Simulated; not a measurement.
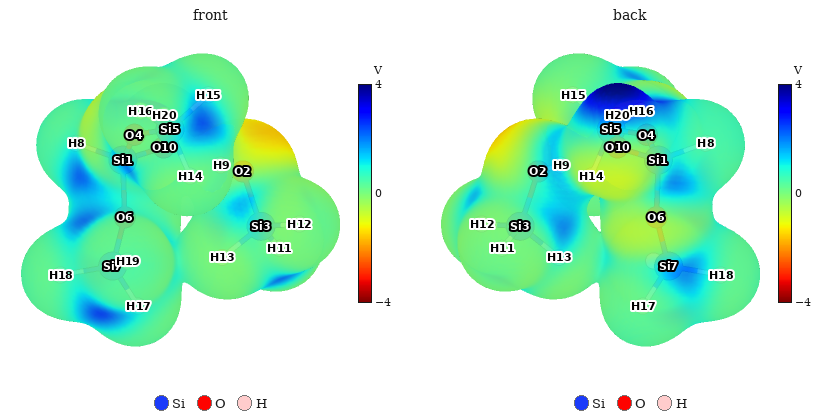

*H₈O₃Si₃···H₄OSi. The electrostatic potential painted on the density surface at 0.004 e/bohr³, seen from the front and from behind; the colour scale runs from red (negative) to blue (positive).*

The product side of a reaction path; geometry: PBE0-D4/def2-TZVP.

The calculation used RKS PBE0-D4/def2-TZVPP.

Input

```
crystal:
  periodic: [false, false, false]
  atoms:
    - {symbol: Si, position_ang: [-1.608175, 0.458101, 0.885541]}
    - {symbol: O, position_ang: [0.186918, 0.549755, -2.017720]}
    - {symbol: Si, position_ang: [1.064930, -0.805362, -2.311267]}
    - {symbol: O, position_ang: [-0.472055, 1.580521, 1.116509]}
    - {symbol: Si, position_ang: [1.001077, 2.193806, 0.711313]}
    - {symbol: O, position_ang: [-1.000155, -1.032660, 0.958885]}
    - {symbol: Si, position_ang: [0.004670, -2.114949, 1.670379]}
    - {symbol: H, position_ang: [-2.663832, 0.668360, 1.891911]}
    - {symbol: H, position_ang: [-0.736603, 0.456294, -1.739683]}
    - {symbol: O, position_ang: [-2.244611, 0.552264, -0.634161]}
    - {symbol: H, position_ang: [0.369878, -1.723572, -3.255069]}
    - {symbol: H, position_ang: [2.348882, -0.356480, -2.900838]}
    - {symbol: H, position_ang: [1.351926, -1.568606, -1.063931]}
    - {symbol: H, position_ang: [1.958525, 1.101855, 0.411068]}
    - {symbol: H, position_ang: [0.870024, 3.111552, -0.443522]}
    - {symbol: H, position_ang: [1.484773, 2.953053, 1.892265]}
    - {symbol: H, position_ang: [0.079526, -3.317617, 0.809356]}
    - {symbol: H, position_ang: [-0.541534, -2.485715, 3.001461]}
    - {symbol: H, position_ang: [1.355031, -1.523856, 1.843411]}
    - {symbol: H, position_ang: [-2.809295, 1.303355, -0.826006]}
basis:
  gaussian: {orbitals: def2-TZVPP}
hamiltonian: {xc: pbe0, dispersion: d4}
output: {orbitals: {seedname: orbitals}}
```

Command:

```sh
dft run in.yaml --threads 4 --pin off --events-out ev --progress --plain --max-ram 63488MiB --backend cuda --devices 0, --max-vram 37GiB
```

Q: Where is the surface potential most negative and most positive?

A: The most negative region (about −1.5 V, or −35 kcal/mol for a unit charge) lies over O2, the most positive (about +3.8 V, or +88 kcal/mol for a unit charge) over H20. O2 is a likely acceptor of a hydrogen bond.

Cost: the PBE0-D4/def2-TZVPP run behind this (20 atoms in its input) took 3.3 s on one NVIDIA H100 GPU, with 4 threads of AMD EPYC 7R13. The host and GPU were shared with other jobs. The program was a development build.
